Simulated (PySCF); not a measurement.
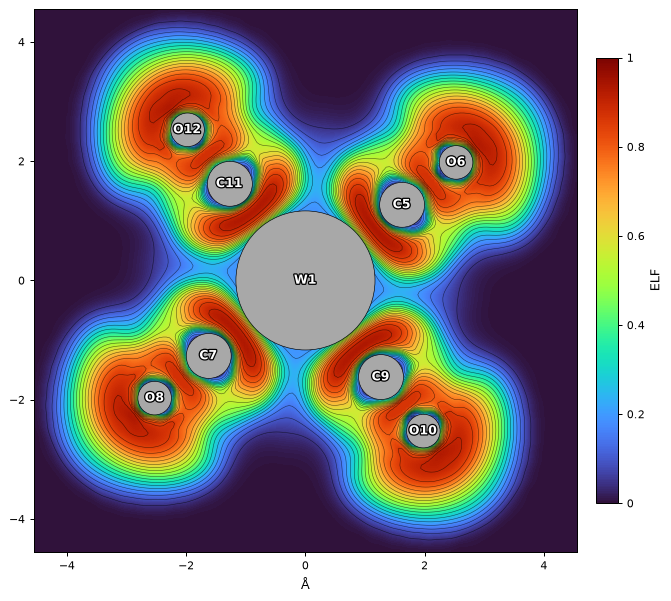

The picture shows: C₅ClO₅W (SMILES [O+]#[C-]->[W-]([Cl])(<-[C-]#[O+])(<-[C-]#[O+])(<-[C-]#[O+])<-[C-]#[O+]) (charge −1). Electron localisation function on the plane of atoms C7, W1 and C9. Grey discs cover the atomic cores.

Geometry: PBE0-D3(BJ)/def2-SVP; core potentials replace the inner electrons of W.

Computed with PBE0/def2-SVPD, SCF density, gas phase, scalar-relativistic core potentials on the heavy atoms (PySCF).

Input file:

```
{"job": {"kind": "uv", "xc": "PBE0", "basis": "def2-SVPD", "ip": false, "nstates": 10}, "charge": -1, "multiplicity": 1}
W      0.008557    -0.005716     0.209376
Cl    -0.007396    -0.025048     2.776515
C      0.019587     0.000843    -1.766382
O      0.026315     0.001638    -2.932427
C      2.067001     0.005115     0.228079
O      3.217637     0.009444     0.202948
C     -2.049245    -0.018684     0.207768
O     -3.199683    -0.025933     0.173837
C     -0.003299     2.051738     0.248343
O     -0.008502     3.202425     0.247125
C      0.019754    -2.063992     0.233053
O      0.024725    -3.214582     0.222756
```

Launched as:

```sh
OMP_NUM_THREADS=1 python probes_run.py task.json out
```

Q: What do the fields say about this system?

A:
- The plane passes through W, C and O nuclei.
- C–O (1.15 Å): the ELF peaks at about 0.85 between the atoms (a multiple bond).
- C–W (2.06 Å): the ELF peaks at about 0.95 in the valence shell of C, 0.6 Å from its nucleus, and is about 0.20 at the midpoint.
- The ELF also peaks beside O10, O8, O6 and O12, away from the bonds: lone-pair regions.

Time and hardware: the TDDFT PBE0/def2-SVPD run behind this (12 atoms in its input) needed 99 s (wall time) on one thread of Arm Neoverse V2, with a peak memory of 1.4 GiB. The host was shared with other jobs, which can slow a run.
